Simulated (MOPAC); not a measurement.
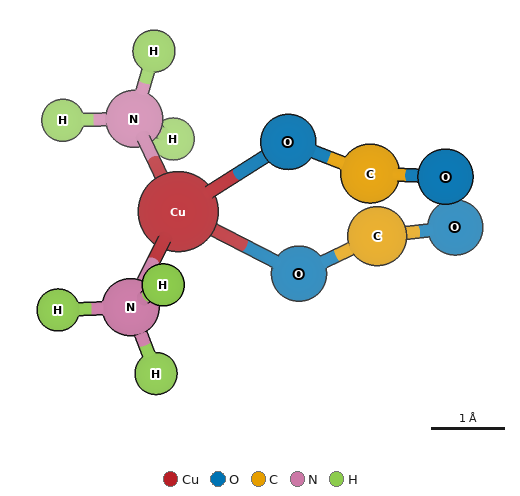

Figure 1. The structure as given in the input (ball-and-stick view, seen at a tilt). Sticks mark near contacts. Bond lengths as drawn: Cu–N 2.07 Å, Cu–O 2.09 Å, C–O 1.19 to 1.22 Å and H–N 1.01 Å.

**C2H6CuN2O4: excited-state calculation**

- system: C2H6CuN2O4 (Cu(ox)(NH3)2), multiplicity 2
- method: PM7, ROHF, dispersion built in, COSMO solvent acetone (MOPAC 23.2.5)

The geometry comes from this level: GFN2-xTB.

**Input file (calc.mop)**
```
PM7 1SCF ITRY=67 RHF DOUBLET EPS=20.5 MECI C.I.=(30,3) SCFCRT=1D-9 THREADS=1 AUX(PRECISION=6)
C2H6CuN2O4 charge 0
[NH3]->[Cu]1(<-[NH3])[O]C(=O)C(=O)[O]1
Cu    0.000000  0    0.000000  0    0.000000  0   0   0   0
O     2.090664  1    0.000000  0    0.000000  0   1   0   0
C     1.220395  1  116.638290  1    0.000000  0   2   1   0
O     1.190623  1  139.983260  1 -155.265640  1   3   2   1
C     1.826542  1  111.188560  1 -179.484150  1   3   4   2
O     1.190564  1  111.197770  1  -33.984850  1   5   3   4
O     1.220426  1  139.969420  1  179.472950  1   5   6   3
N     2.066510  1   99.733430  1   94.004710  1   1   7   5
H     1.013835  1  104.827770  1   11.585050  1   8   1   7
H     1.013249  1  109.304730  1  114.492670  1   8   9   1
H     1.011249  1  109.938000  1 -120.539820  1   8  10   9
N     2.066155  1  144.269660  1   -6.893390  1   1   8  11
H     1.014094  1  104.781730  1 -128.089310  1  12   1   8
H     1.013301  1  109.302890  1  114.509010  1  12  13   1
H     1.011388  1  109.947240  1 -120.542680  1  12  14  13
```

Run on 1 thread of Arm Neoverse N1, 98 GiB of memory available, shared host.

Launch command:
```bash
mopac calc.mop
```

**Output**
```
MOPAC v23.2.5
PM7 CALCULATION RESULTS

 *  PM7        - The PM7 Hamiltonian to be used
 *  DOUBLET    - SPIN STATE DEFINED AS A DOUBLET
 *  RHF        - RESTRICTED HARTREE-FOCK CALCULATION
 *  C.I.=(N,M) - 3 DOUBLY FILLED LEVELS USED IN A C.I. INVOLVING 30 M.O.'S
 *  EPS=20.5   - USE COSMO IMPLICIT SOLVATION MODEL
 *  1SCF       - DO 1 SCF AND THEN STOP
 *  THREADS=1  - MULTI-THREADING NOT USED
 *  SCFCRT     - DEFAULT SCF CRITERION REPLACED BY   0.100E-08
 *  ITRY=      - DO A MAXIMUM OF    67 ITERATIONS FOR SCF
 *  AUX        - OUTPUT AUXILIARY INFORMATION
 *  MECI       - M.E.C.I. WORKING TO BE PRINTED
 *
 *      Maximum size of open space = 29 M.O.s
 *      Size requested: 30
 *

          Maximum size of open space = 29 M.O.s
 *
 *  Errors detected in keywords.  Job stopped here to avoid wasting time.
 *

 *                                                                            *
 *     Error and normal termination messages reported in this calculation     *
 *                                                                            *
 * Maximum size of open space = 29 M.O.s                                      *
 * JOB ENDED NORMALLY                                                         *
 *                                                                            *

 TOTAL JOB TIME:             0.00 SECONDS

 == MOPAC DONE ==
```

**Outcome**

```csv
quantity,value
outcome,refused by the program
```

**Diagnosis**

Some settings of this run were drawn to be unusual or wrong. The program refused the input: “Maximum size of open space = 29 M.O.s”
